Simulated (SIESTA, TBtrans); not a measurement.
# 2 layers of MgO(001) between V(100) leads (relaxed at zero bias, lead layers held): electron transport, part 2 of 3

A study of how the conductance of 2 layers of MgO(001) between V(100) leads (relaxed at zero bias, lead layers held) changes with the level of theory. The current runs along the third cell vector; the first and last atoms are layers of the leads.

SIESTA 5.4.2 and TBtrans 5.4.2; PBE, numerical atomic orbitals (DZP), PseudoDojo norm-conserving files converted to PSML; other levels are named step by step (the session's first sound run).

So far. Step 2 (Relaxation with the leads held): The path lists 8 of the run's 9 geometries; the energy of the last one is missing from the table. From the first geometry to the last the energy changes by -0.301 eV. Step 3 (The electrode): SIESTA lists orbital radii in bohr. The longest on the lead's atoms, 7.34 bohr, is 3.88 Å, so two such orbitals overlap up to 7.77 Å; the nearest atoms of layers two apart are 10.68 Å apart.

## 4. The junction at zero bias, case PBE, DZP, periodic

This step: PBE, numerical atomic orbitals (DZP), PseudoDojo norm-conserving files converted to PSML; periodic run of the junction (SIESTA 5.4.2).

System of this step: 2 layers of MgO(001) between V(100) leads as built, then relaxed. The cell holds 20 atoms: 16 V, 2 O and 2 Mg. Its edges and angles: a = 2.990 Å, b = 2.990 Å, c = 28.845 Å, α = 90.0°, β = 90.0°, γ = 90.0°. Regions: left electrode layer, 6 atoms (6 V); scattering region, 8 atoms (4 V, 2 O and 2 Mg); right electrode layer, 6 atoms (6 V). The structure's axis is c.

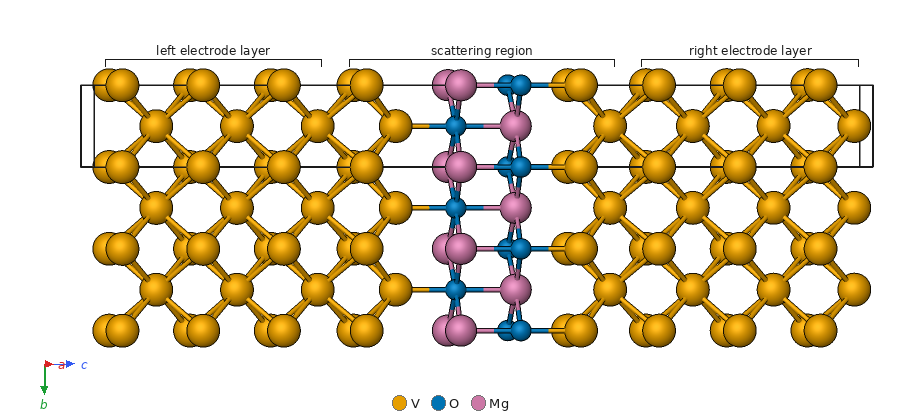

The cell of this step (vanadium orange, oxygen blue, magnesium pink). 1×3×1 cells are drawn. Some periodic images of atoms are drawn too.

The junction runs as a periodic cell, and its Hamiltonian is saved for the transmission.

File DEV.fdf:

```
SystemLabel DEV
NumberOfAtoms 20
NumberOfSpecies 3
%block ChemicalSpeciesLabel
  1 23 V
  2 8 O
  3 12 Mg
%endblock ChemicalSpeciesLabel
LatticeConstant 1.0 Ang
%block LatticeVectors
  2.990000 0.000000 0.000000
  0.000000 2.990000 0.000000
  0.000000 0.000000 28.845000
%endblock LatticeVectors
AtomicCoordinatesFormat Ang
%block AtomicCoordinatesAndAtomicSpecies
  0.000000 0.000000 0.747500 1
  1.495000 1.495000 2.242500 1
  0.000000 0.000000 3.737500 1
  1.495000 1.495000 5.232500 1
  0.000000 0.000000 6.727500 1
  1.495000 1.495000 8.222500 1
  -0.000000 0.000000 9.791513 1
  1.495000 1.495000 11.112910 1
  1.495000 1.495000 13.338467 2
  -0.000000 -0.000000 13.288193 3
  0.000000 0.000000 15.506809 2
  1.495000 1.495000 15.556553 3
  0.000000 -0.000000 17.732372 1
  1.495000 1.495000 19.053300 1
  0.000000 0.000000 20.622500 1
  1.495000 1.495000 22.117500 1
  0.000000 0.000000 23.612500 1
  1.495000 1.495000 25.107500 1
  0.000000 0.000000 26.602500 1
  1.495000 1.495000 28.097500 1
%endblock AtomicCoordinatesAndAtomicSpecies
XC.Functional GGA
XC.Authors PBE
PAO.BasisSize DZP
PAO.EnergyShift 0.01 Ry
PAO.SplitNorm 0.15
Mesh.Cutoff 300 Ry
ElectronicTemperature 300 K
Spin non-polarized
MaxSCFIterations 200
SCF.MustConverge true
SCF.DM.Tolerance 0.0001
SCF.H.Tolerance 0.001 eV
SCF.Mixer.Method Pulay
SCF.Mixer.Weight 0.05
SCF.Mixer.History 10
WriteMullikenPop 1
%block kgrid.MonkhorstPack
  10 0 0 0.0
  0 10 0 0.0
  0 0 2 0.0
%endblock kgrid.MonkhorstPack
%block TS.Elecs
  Left
  Right
%endblock TS.Elecs
%block TS.Elec.Left
  HS ELEC.TSHS
  DM-init bulk
  chemical-potential Left
  semi-inf-direction -A3
  electrode-position 1
  bulk true
  Eta 0.0001 eV
  Out-of-core true
  tbt.Out-of-core false
%endblock TS.Elec.Left
%block TS.Elec.Right
  HS ELEC.TSHS
  DM-init bulk
  chemical-potential Right
  semi-inf-direction +A3
  electrode-position end -1
  bulk true
  Eta 0.0001 eV
  Out-of-core true
  tbt.Out-of-core false
%endblock TS.Elec.Right
%block TS.ChemPots
  Left
  Right
%endblock TS.ChemPots
%block TS.ChemPot.Left
  mu V/2
  contour.eq
    begin
      C-Left
      T-Left
    end
%endblock TS.ChemPot.Left
%block TS.Contour.C-Left
  part circle
  from -100.0 eV + V/2 to -10 kT + V/2
  points 40
  method g-legendre
%endblock TS.Contour.C-Left
%block TS.Contour.T-Left
  part tail
  from prev to inf
  points 10
  method g-fermi
%endblock TS.Contour.T-Left
%block TS.ChemPot.Right
  mu -V/2
  contour.eq
    begin
      C-Right
      T-Right
    end
%endblock TS.ChemPot.Right
%block TS.Contour.C-Right
  part circle
  from -100.0 eV - V/2 to -10 kT - V/2
  points 40
  method g-legendre
%endblock TS.Contour.C-Right
%block TS.Contour.T-Right
  part tail
  from prev to inf
  points 10
  method g-fermi
%endblock TS.Contour.T-Right
TS.Elecs.Neglect.Principal true
TS.Contours.Eq.Pole 2.5 eV
%block TS.Contours.nEq
  neq
%endblock TS.Contours.nEq
%block TS.Contour.nEq.neq
  part line
  from -|V|/2 - 5 kT to |V|/2 + 5 kT
  delta 0.02 eV
  method mid-rule
%endblock TS.Contour.nEq.neq
Diag.ParallelOverK true
SaveElectrostaticPotential true
DM.UseSaveDM true
SolutionMethod diagon
TS.HS.Save true
```

Run with:

```console
OMP_NUM_THREADS=1 mpirun -n 4 siesta DEV.fdf > periodic.scf0.out
```

Output:

```text
[set-up: chosen lines alone; mixer, timer, moment and ruler lines and repeats of a warning are left out throughout]
                           *  WELCOME TO SIESTA  *
reinit: Reading from file DEV.fdf
reinit: System Label: DEV
Semicore shell(s) with  8 electrons included in the valence for V
Semicore shell(s) with  8 electrons included in the valence for Mg
# WARNING: This information might be incomplete!
siesta: System type = bulk
initatomlists: Number of atoms, orbitals, and projectors:     20   348   330
redata: Spin configuration                          = none
redata: Mesh Cutoff                                 =   300.0000 Ry
redata: Max. number of SCF Iter                     =      200
Total number of electrons:   240.000000
siesta: k-grid: Number of k-points = 116
Attempting to read DM from file... Failed...
InitMesh: MESH = 32 x 32 x 320 = 327680
InitMesh: Mesh cutoff (required, used) =   300.000   316.563 Ry
[...]
iscf     Eharris(eV)        E_KS(eV)     FreeEng(eV)     dDmax    Ef(eV) dHmax(eV)
   scf:    1   -35745.125230   -36137.772932   -36137.817518  1.343758 -5.156248 73.184903
   scf:    2    -5011.745012   -26393.864377   -26393.908076  1.719722 -4.233809787.272177
   scf:    3   -34780.574173   -36168.286302   -36168.331800  1.556502 -5.069107 64.422635
   scf:    4   -36240.452784   -36232.039998   -36232.083642  0.186440 -5.171282 22.131444
   scf:    5   -36223.913980   -36236.740091   -36236.783212  0.136075 -5.263894 27.005213
   scf:    6   -36238.398704   -36241.495608   -36241.539607  0.042634 -5.296397 16.705773
   scf:    7   -36255.579100   -36249.839814   -36249.887080  0.131869 -5.608770 16.674554
   scf:    8   -36247.853015   -36253.593991   -36253.649478  0.122942 -5.828377 14.135734
   scf:    9   -36253.226030   -36254.185415   -36254.247922  0.035567 -5.936154 16.171337
   scf:   10   -36233.346114   -36251.927122   -36251.990825  0.122391 -5.972643 16.722796
   scf:   11   -36125.281129   -36222.756055   -36222.823155  0.307161 -6.047861 42.984259
   scf:   12   -36261.372313   -36257.603568   -36257.667008  0.169767 -6.013565  3.628489
   scf:   13   -36257.719325   -36257.773362   -36257.837572  0.017759 -6.001681  2.569782
   scf:   14   -36257.855619   -36257.845311   -36257.909258  0.006651 -6.002512  0.936875
   scf:   15   -36257.849257   -36257.848893   -36257.912791  0.002088 -6.003327  0.722414
   scf:   16   -36257.865770   -36257.858315   -36257.922507  0.011249 -6.003206  0.404549
   scf:   17   -36257.858469   -36257.860350   -36257.924838  0.010469 -6.002641  0.395030
   scf:   18   -36257.860103   -36257.861293   -36257.925856  0.004320 -6.003889  0.299387
   scf:   19   -36257.861797   -36257.861625   -36257.926236  0.001367 -6.003472  0.236001
   scf:   20   -36257.862243   -36257.862006   -36257.926620  0.001523 -6.003099  0.162372
   scf:   21   -36257.861898   -36257.862130   -36257.926757  0.001563 -6.002847  0.216702
   scf:   22   -36257.863389   -36257.863035   -36257.927677  0.003705 -6.001552  0.023918
   scf:   23   -36257.863079   -36257.863062   -36257.927704  0.000570 -6.001580  0.023470
   scf:   24   -36257.863106   -36257.863088   -36257.927726  0.000456 -6.001704  0.021782
   scf:   25   -36257.863084   -36257.863089   -36257.927733  0.000234 -6.002038  0.011320
   scf:   26   -36257.863119   -36257.863109   -36257.927748  0.000373 -6.002498  0.021144
   scf:   27   -36257.863130   -36257.863124   -36257.927764  0.000374 -6.002910  0.005936
   scf:   28   -36257.863131   -36257.863128   -36257.927768  0.000250 -6.003321  0.005055
   scf:   29   -36257.863132   -36257.863130   -36257.927769  0.000077 -6.003356  0.003552
   scf:   30   -36257.863132   -36257.863131   -36257.927770  0.000066 -6.003343  0.002868
   scf:   31   -36257.863136   -36257.863134   -36257.927771  0.000058 -6.003432  0.002418
   scf:   32   -36257.863134   -36257.863134   -36257.927771  0.000017 -6.003483  0.001590
   scf:   33   -36257.863133   -36257.863134   -36257.927771  0.000032 -6.003495  0.001108
   scf:   34   -36257.863132   -36257.863133   -36257.927772  0.000040 -6.003502  0.000997
SCF Convergence by DM+H criterion
max |DM_out - DM_in|         :     0.0000395140
max |H_out - H_in|      (eV) :     0.0009972939
SCF cycle converged after 34 iterations
[...]
siesta: E_KS(eV) =           -36257.8631
[...]
Max    0.362092    constrained
[...]
siesta: Final energy (eV):
siesta:  Band Struct. =   -8188.975330
siesta:       Kinetic =   15746.280195
siesta:       Hartree =    9203.821902
siesta:         Edftu =       0.000000
siesta:       Eso     =       0.000000
siesta:    Ext. field =       0.000000
siesta:         Exch. =   -5300.522161
siesta:         Corr. =    -347.192225
siesta:     Bulk bias =       0.000000
siesta:   Exch.-corr. =   -5647.714386
siesta:  Ion-electron =  -36491.983556
siesta:       Ion-ion =  -19068.267288
siesta:       Ekinion =       0.000000
siesta: D3 dispersion =       0.000000
siesta:         Total =  -36257.863133
siesta:         Fermi =      -6.003502
siesta: Atomic forces (eV/Ang):
siesta:      1   -0.000000    0.000000    0.018573
siesta:      2    0.000000    0.000000   -0.043297
siesta:      3    0.000000   -0.000000   -0.014645
siesta:      4    0.000000    0.000000    0.130308
siesta:      5   -0.000000    0.000000   -0.176693
siesta:      6    0.000000   -0.000000    0.361945
siesta:      7    0.000000   -0.000000    0.106028
siesta:      8   -0.000000    0.000000   -0.194542
siesta:      9   -0.000000    0.000000   -0.045990
siesta:     10   -0.000000   -0.000000    0.060799
siesta:     11    0.000000   -0.000000    0.043372
siesta:     12   -0.000000   -0.000000   -0.059064
siesta:     13    0.000000    0.000000    0.190080
siesta:     14    0.000000   -0.000000   -0.102323
siesta:     15    0.000000   -0.000000   -0.362092
siesta:     16    0.000000   -0.000000    0.176507
siesta:     17    0.000000   -0.000000   -0.130540
siesta:     18    0.000000   -0.000000    0.014750
siesta:     19   -0.000000   -0.000000    0.043410
siesta:     20   -0.000000   -0.000000   -0.018466
siesta: ----------------------------------------
siesta:    Tot    0.000000   -0.000000   -0.001880
[...]
WARNING: BASIS_ENTHALPY and BASIS_HARRIS_ENTHALPY files are deprecated. They will be removed in future releases.
[...]
Mulliken Atomic Populations:
Atom #   charge [q] valence [e]  Species
     1     0.000702   12.999298  V
     2    -0.001679   13.001679  V
     3     0.000298   12.999702  V
     4     0.001454   12.998546  V
     5     0.001895   12.998105  V
     6     0.005227   12.994773  V
     7    -0.022497   13.022497  V
     8     0.188316   12.811684  V
     9    -0.813648    6.813648  O
    10     0.639798    9.360202  Mg
    11    -0.813559    6.813559  O
    12     0.640063    9.359937  Mg
    13     0.188327   12.811673  V
    14    -0.022601   13.022601  V
    15     0.005238   12.994762  V
    16     0.001912   12.998088  V
    17     0.001434   12.998566  V
    18     0.000292   12.999708  V
    19    -0.001679   13.001679  V
    20     0.000705   12.999295  V
--------------------
 Total     0.000000
[...]
Job completed
Job completed
```

It took 5.8 min on 4 MPI ranks of Arm Neoverse N1, shared host; peak memory 1.1 GiB.

This step gave:

```yaml
free_energy: -36257.9278 eV
fermi_energy: -6.004 eV
orbitals: 348
lead_step: 0.004792 eV
```

The potential energy less E_F, planar mean oscillates, so the rows of the table below give means over windows of 1.53 Å about each position, cut where the curve ends. Its first 14 maxima inside the range that stand out by 2 % of the span (Å: eV): 1.5: -6.10, 3.0: -6.05, 4.5: -6.05, 5.9: -6.06, 7.5: -6.06, 9.0: -5.06, 10.5: -8.87, 12.2: -1.52, 14.4: -1.14, 16.6: -1.51, 18.4: -8.87, 19.8: -5.05, 21.4: -6.06, 22.9: -6.06. Its first 14 minima: 0.8: -20.4, 2.3: -20.7, 3.7: -20.6, 5.2: -20.7, 6.8: -20.6, 8.2: -20.7, 9.8: -20.8, 11.1: -21.2, 13.3: -19.5, 15.5: -19.5, 17.8: -21.2, 19.0: -20.8, 20.6: -20.7, 22.1: -20.6.

Electrostatic, planar mean. The potential energy less E_F, planar mean by z; means over each step:

| z (Å) | potential energy less E_F, planar mean (eV) |
| --- | --- |
| 0.77 | -12.5 |
| 2.29 | -12.5 |
| 3.82 | -12.6 |
| 5.35 | -12.5 |
| 6.88 | -12.6 |
| 8.41 | -12.3 |
| 9.95 | -13.6 |
| 11.47 | -11.1 |
| 13.00 | -10.3 |
| 14.53 | -4.55 |
| 16.06 | -8.89 |
| 17.59 | -12.4 |
| 19.12 | -12.8 |
| 20.65 | -12.4 |
| 22.18 | -12.5 |
| 23.71 | -12.5 |
| 25.24 | -12.6 |
| 26.77 | -12.6 |
| 28.30 | -14.1 |

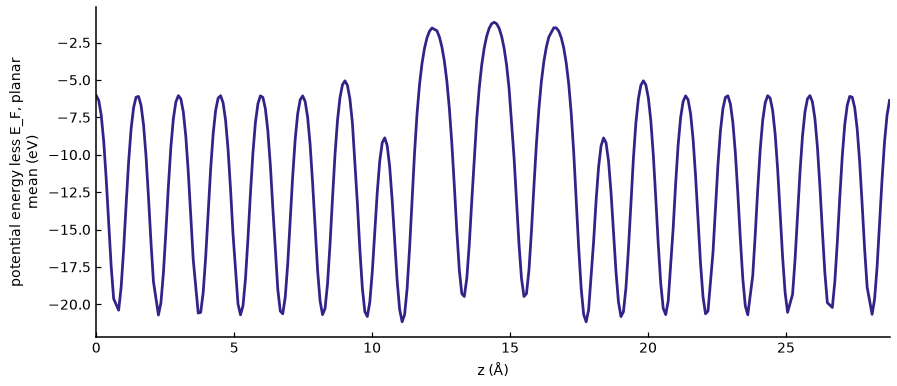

Potential energy less E_F, planar mean against z.

This run is periodic; the leads' self-energies come in only at the next step. Counted from each run's Fermi level, the end layer's on-site energies lie 0.0048 eV from those of the bulk electrode, a small step on average.

## 5. T(E) at 0 V, case PBE, DZP, periodic

This step: PBE, numerical atomic orbitals (DZP), PseudoDojo norm-conserving files converted to PSML; Hamiltonian of the periodic cell between leads' self-energies (TBtrans 5.4.2).

T(E) comes from the Green function of the saved Hamiltonian with both leads attached, energy by energy.

File TBT.fdf:

```
TS.Voltage 0 eV
TBT.HS DEV.TSHS
%block TBT.k
  18 0 0 0.0
  0 18 0 0.0
  0 0 1 0.0
%endblock TBT.k
%block TBT.Contour.line
  from -1.02 eV to 1.02 eV
  delta 0.04 eV
  method mid-rule
%endblock TBT.Contour.line
TBT.T.Bulk true
TBT.DOS.Gf true
TBT.T.Eig 0
TBT.Elecs.Eta 0.0001 eV
%include DEV.fdf
```

Run with:

```console
OMP_NUM_THREADS=1 mpirun -n 4 tbtrans TBT.fdf > periodic.tbt0.out
```

Output:

```text
[set-up: chosen lines alone; mixer, timer, moment and ruler lines and repeats of a warning are left out throughout]
                           *  WELCOME TO TBtrans  *
reinit: Reading from file TBT.fdf
reinit: System Label: DEV
tbt: Number of transport k-points = 164
tbt: Electronic temperature (reference)             =  300.0000 K
tbt: No applied bias
tbt:           >> Electrodes <<
tbt: >> Left
tbt:   Chemical shift                               =    0.000000 eV
tbt:   Electronic temperature                       =  300.000000 K
tbt:   Electrode self-energy imaginary Eta          =  0.1000E-03 eV
tbt: >> Right
tbt:   Chemical shift                               =    0.000000 eV
tbt:   Electronic temperature                       =  300.000000 K
tbt:   Electrode self-energy imaginary Eta          =  0.1000E-03 eV
ts:              >> TBtrans contour <<
 Left principal cell is perfect!
 Right principal cell is perfect!
Region (8): [A]-device
  [ 7 -- 14 ]
  [ 1 -- 6 ]
  [ 15 -- 20 ]
  [ 10 -- 14 ]
Region (2): [TRI] device region
tbt: [memory] sum of electrode and sparse: 10.274 MB
tbt: Estimated file size of DEV.TBT.nc: 11.210 MB
[...]
Currents (ensure entire Fermi function window):
Left -> Right, V [V] / I [A]:  0.00000     V /  0.00000     A
Left -> Right, V [V] / P [W]:  0.00000     V /  0.00000     W
```

Elapsed: 8.3 min, on 4 MPI ranks; peak memory 0.22 GiB.

Numbers from this step:

* transmission at the Fermi level: 0.009430
* open channels of the lead: 2.537
* conductance: 0.01016 G₀
* conductance per area: 8.81e12 S/m²

One spin. Table of transmission by energy, zero at the Fermi level:

| energy (eV) | transmission |
| --- | --- |
| -1.000 | 0.00702 |
| -0.840 | 0.00890 |
| -0.680 | 0.0139 |
| -0.520 | 0.0173 |
| -0.400 | 0.0237 |
| -0.320 | 0.0446 |
| -0.240 | 0.0311 |
| -0.080 | 0.0115 |
| 0.000 | 0.00943 |
| 0.080 | 0.00951 |
| 0.240 | 0.0153 |
| 0.320 | 0.0977 |
| 0.400 | 0.0927 |
| 0.520 | 0.00767 |
| 0.680 | 0.00555 |
| 0.840 | 0.0168 |
| 1.000 | 0.0320 |

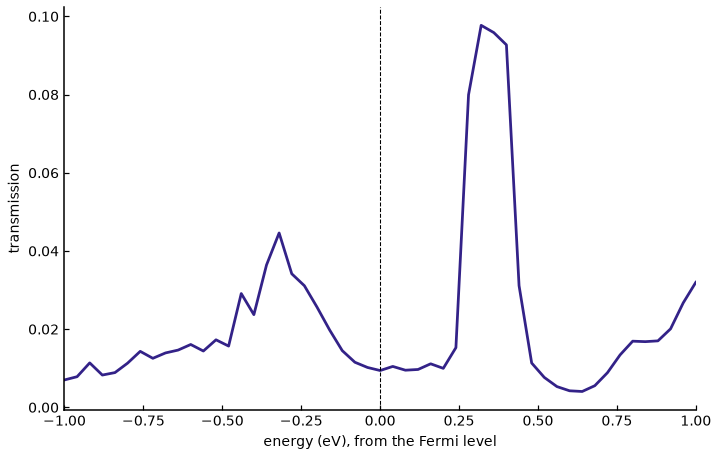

Transmission, plotted against energy.

At the mean Fermi level; k in fractions of b1, b2. Transmission by k, the first 40 of 164 rows:

| k1 | k2 | weight | t |
| --- | --- | --- | --- |
| -0.4444 | 0 | 0.006173 | 0.0243 |
| -0.3889 | 0 | 0.006173 | 0.01183 |
| -0.3333 | 0 | 0.006173 | 0.007087 |
| -0.2778 | 0 | 0.006173 | 0.003425 |
| -0.2222 | 0 | 0.006173 | 0.005376 |
| -0.1667 | 0 | 0.006173 | 0.01571 |
| -0.1111 | 0 | 0.006173 | 0.001893 |
| -0.05556 | 0 | 0.006173 | 1.52e-5 |
| 0 | 0 | 0.003086 | 4.19e-8 |
| 0.5 | 0 | 0.003086 | 0.02968 |
| -0.4444 | 0.05556 | 0.006173 | 0.03544 |
| -0.3889 | 0.05556 | 0.006173 | 0.02234 |
| -0.3333 | 0.05556 | 0.006173 | 0.01651 |
| -0.2778 | 0.05556 | 0.006173 | 0.003459 |
| -0.2222 | 0.05556 | 0.006173 | 0.003354 |
| -0.1667 | 0.05556 | 0.006173 | 0.00491 |
| -0.1111 | 0.05556 | 0.006173 | 3.99e-4 |
| -0.05556 | 0.05556 | 0.006173 | 1.46e-6 |
| 0 | 0.05556 | 0.006173 | 1.52e-5 |
| 0.05556 | 0.05556 | 0.006173 | 1.46e-6 |
| 0.1111 | 0.05556 | 0.006173 | 3.99e-4 |
| 0.1667 | 0.05556 | 0.006173 | 0.00491 |
| 0.2222 | 0.05556 | 0.006173 | 0.003354 |
| 0.2778 | 0.05556 | 0.006173 | 0.003459 |
| 0.3333 | 0.05556 | 0.006173 | 0.01651 |
| 0.3889 | 0.05556 | 0.006173 | 0.02234 |
| 0.4444 | 0.05556 | 0.006173 | 0.03544 |
| 0.5 | 0.05556 | 0.006173 | 0.03999 |
| -0.4444 | 0.1111 | 0.006173 | 0.06116 |
| -0.3889 | 0.1111 | 0.006173 | 0.03706 |
| -0.3333 | 0.1111 | 0.006173 | 0.01412 |
| -0.2778 | 0.1111 | 0.006173 | 5.11e-4 |
| -0.2222 | 0.1111 | 0.006173 | 7.68e-4 |
| -0.1667 | 0.1111 | 0.006173 | 6.47e-4 |
| -0.1111 | 0.1111 | 0.006173 | 0.003042 |
| -0.05556 | 0.1111 | 0.006173 | 3.99e-4 |
| 0 | 0.1111 | 0.006173 | 0.001893 |
| 0.05556 | 0.1111 | 0.006173 | 3.99e-4 |
| 0.1111 | 0.1111 | 0.006173 | 0.003042 |
| 0.1667 | 0.1111 | 0.006173 | 6.47e-4 |

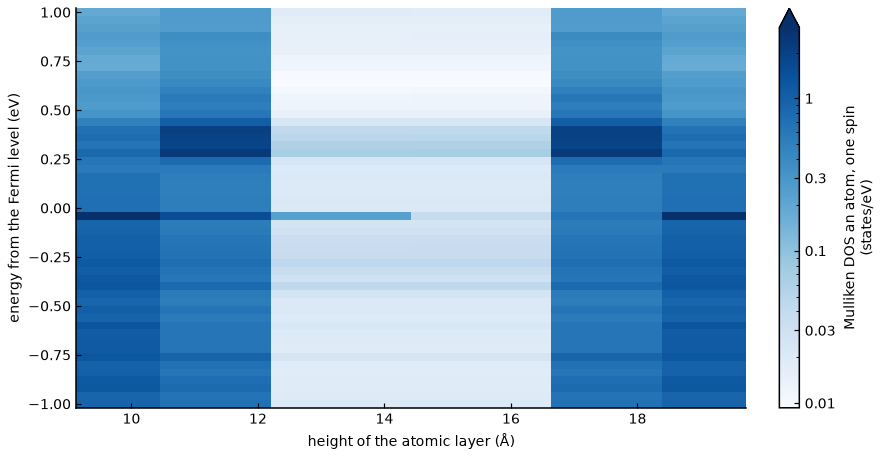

Mulliken DOS an atom, one spin over height of the atomic layer and energy from the Fermi level.

One spin. Open channels of the lead against energy, zero at the Fermi level:

| energy (eV) | open channels of the lead |
| --- | --- |
| -1.000 | 1.92 |
| -0.920 | 2.00 |
| -0.800 | 2.13 |
| -0.720 | 2.22 |
| -0.600 | 2.10 |
| -0.520 | 2.30 |
| -0.400 | 2.28 |
| -0.320 | 2.57 |
| -0.200 | 2.82 |
| -0.120 | 2.77 |
| 0.000 | 2.54 |
| 0.120 | 2.23 |
| 0.200 | 2.03 |
| 0.320 | 1.71 |
| 0.400 | 1.29 |
| 0.480 | 1.23 |
| 0.600 | 1.17 |
| 0.720 | 1.05 |
| 0.800 | 1.08 |
| 0.880 | 1.07 |
| 1.000 | 1.01 |

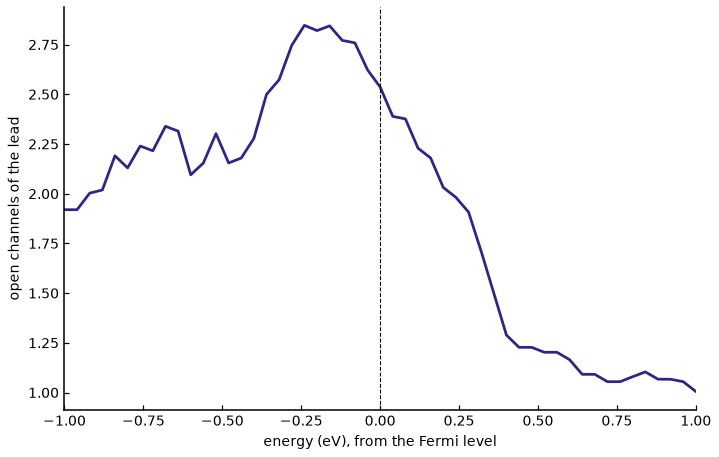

Open channels of the lead against energy.

One spin; device region. Density of states, device against energy, zero at the Fermi level; read off at these points:

| energy (eV) | density of states, device (states/eV) |
| --- | --- |
| -1.000 | 3.29 |
| -0.840 | 3.31 |
| -0.680 | 3.60 |
| -0.520 | 3.40 |
| -0.400 | 4.31 |
| -0.240 | 3.62 |
| -0.080 | 3.01 |
| -0.040 | 40.7 |
| 0.000 | 2.56 |
| 0.080 | 2.53 |
| 0.240 | 2.91 |
| 0.280 | 6.62 |
| 0.400 | 5.64 |
| 0.520 | 1.65 |
| 0.680 | 1.27 |
| 0.840 | 1.25 |
| 1.000 | 0.978 |

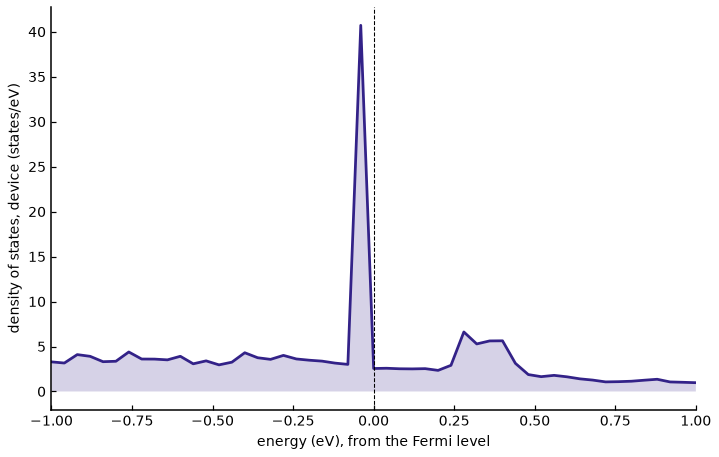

Density of states, device against energy.

The conductance is 0.0102 G0. By hand: With G0 = 2e²/h = 77.48 µS, G = 0.0102 × 77.48 µS = 0.787 µS, a resistance of 1.27 MΩ a cell. Per area that is a resistance of 0.114 Ω µm². The largest transmission lies at k = (0.50, 0.11), 0.066.

(Continued in part 3 of 3.)

[Logs are printed without paths, hosts, clocks, repeated set-up lines and the standing remarks that a program may print on its own settings, such as how far it seeks lower states.]

[Hosts, paths, dates, database ids (printed as entryN), source tags and the programs' standing remarks are cut or masked in the printed files.]

[The hand estimate by Mott's formula is printed only where it lies within 25 % of the full integral.]
